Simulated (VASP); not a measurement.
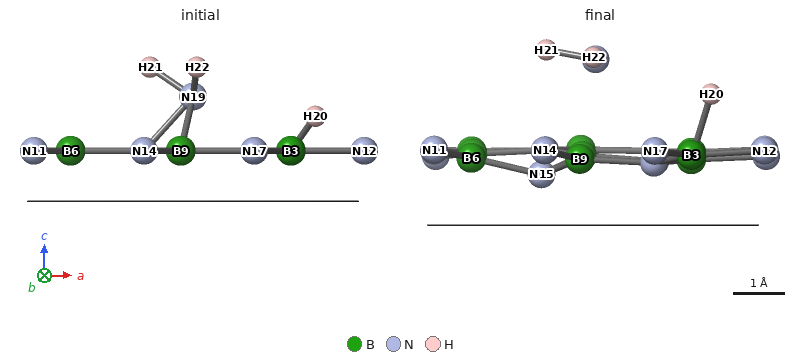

The structure of a slab of composition B$_{9}$H$_{3}$N$_{10}$ before (left) and after (right) a relaxation, at one scale.

The picture is a ball-and-stick view of the cell of the calculation, outlined in the plane, without the vacuum (origin shifted), seen along the b axis.

The run lets the atoms move in a fixed cell.

The calculation used Kohn-Sham DFT of a periodic cell, PBE with D3(BJ), VASP PAW PBE potentials, recommended in VASP.

Input file:
```
PREC = Accurate ; ENCUT = 520
EDIFF = 1E-7 ; ISMEAR = 0
SIGMA = 0.02 ; LREAL = Auto
LASPH = True ; NELM = 60
ALGO = Fast ; ISIF = 2
LWAVE = False ; LCHARG = False
GGA = PE ; IVDW = 12
IBRION = 2 ; NSW = 80
EDIFFG = -0.03
```

Command:
```bash
cat potpaw_PBE.64/B/POTCAR potpaw_PBE.64/N/POTCAR potpaw_PBE.64/H/POTCAR > POTCAR
mpirun -np 1 vasp_std > vasp.out
```

Q: Summarise the run.

A: The run was cut off at its time limit before the relaxation converged, so the last structure is only a point on the way. After 11 geometry steps the energy has fallen by 9.805 eV per cell of the calculation. The largest force component goes from 16 to 0.87 eV/Å. The largest move relative to the layer's centre is that of an N atom, 0.74 Å along the normal (+c). By element the largest moves are N 0.74 Å, H 0.45 Å, B 0.17 Å. The cell doesn't change. Near-neighbour distances that change, for instance: N–N 1.442 → 2.511 Å, B–N 1.667 → 2.361 Å, B–N 1.667 → 2.241 Å, B–H 1.181 → 1.544 Å. Bonds break, among them: B–N (1.67 → 2.24 Å), B–N (1.67 → 2.36 Å), N–N (1.44 → 2.51 Å). Among the angles between lasting bonds that change: H–N–H 94.7° → 105.4°, B–N–B 120.0° → 110.0°, N–B–N 120.0° → 123.4°. At step 1 the optimiser overshot: the energy rose above the start, and later steps came back.

Cost: the PBE+D3(BJ) relaxation behind this (22 atoms in its input) was stopped at its time limit after 70 min of wall time on one MPI rank of Intel Xeon Platinum 8559C (Emerald Rapids). The host was shared with other jobs, which can slow a run.
